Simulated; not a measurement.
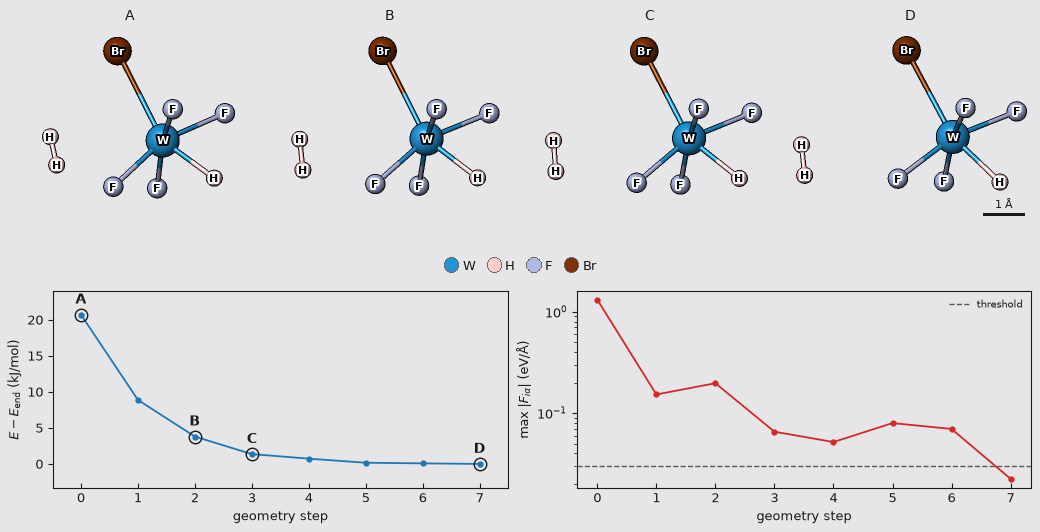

Frames of a relaxation of WH₃BrF₄, marked on the history of the run. The picture is a ball-and-stick view, seen at a tilt.

The run was meant to prepare an end point of a later path (reaction) calculation, from a guessed geometry; whether the relaxed structure still is that end point isn't judged here.

All numbers below come from RKS PBE/def2-SVP. (no spin polarisation; force threshold 0.03 eV/Å; at most 50 steps)

> What happens along the run?

Over 7 geometry steps the energy falls by 20.7 kJ/mol. Largest force component: 1.3 eV/Å at the start, 0.022 eV/Å at the end. An H atom moves most after the best rigid fit: 0.89 Å. Largest moves by element: H 0.89 Å, F 0.34 Å, W 0.28 Å, Br 0.25 Å. Among the contacts that change: H–W 2.929 → 4.097 Å, Br–W 2.553 → 2.502 Å, H–H 0.721 → 0.768 Å, H–W 1.711 → 1.729 Å. Bond angles that change, for instance: H–W–Br 153.1° → 161.6°, F–W–Br 110.9° → 104.2°, F–W–Br 108.5° → 104.0°. From step 0 to 2: an H atom moves most (0.39 Å), energy −16.9 kJ/mol. From step 2 to 3: an H atom moves most (0.19 Å), energy −2.44 kJ/mol. From step 3 to 7: an H atom moves most (0.34 Å), energy −1.36 kJ/mol.

```json
{"step": "0", "E − E(0), kJ/mol": "0.00", "largest force component, eV/Å": "1.3145"}
{"step": "1", "E − E(0), kJ/mol": "-11.83", "largest force component, eV/Å": "0.1525"}
{"step": "2", "E − E(0), kJ/mol": "-16.92", "largest force component, eV/Å": "0.1970"}
{"step": "3", "E − E(0), kJ/mol": "-19.35", "largest force component, eV/Å": "0.0654"}
{"step": "4", "E − E(0), kJ/mol": "-19.98", "largest force component, eV/Å": "0.0517"}
{"step": "5", "E − E(0), kJ/mol": "-20.55", "largest force component, eV/Å": "0.0796"}
{"step": "6", "E − E(0), kJ/mol": "-20.64", "largest force component, eV/Å": "0.0696"}
{"step": "7", "E − E(0), kJ/mol": "-20.72", "largest force component, eV/Å": "0.0224"}
```

Limits of the set-up: the start holds two separate molecules, 2.5 Å apart at their closest, whose relative position is a soft coordinate and is computed without a dispersion correction.

Run time: the PBE/def2-SVP relaxation behind this (9 atoms in its input) needed 15 s of wall time on 4 threads of Arm Neoverse V2, with a peak memory of 0.2 GiB. Command: `dft run input.yaml --threads 4 --pin off --max-ram 5120MiB --backend cpu --events-out ev --progress --plain --runs-dir out`. The host was shared, and the program was a development build.
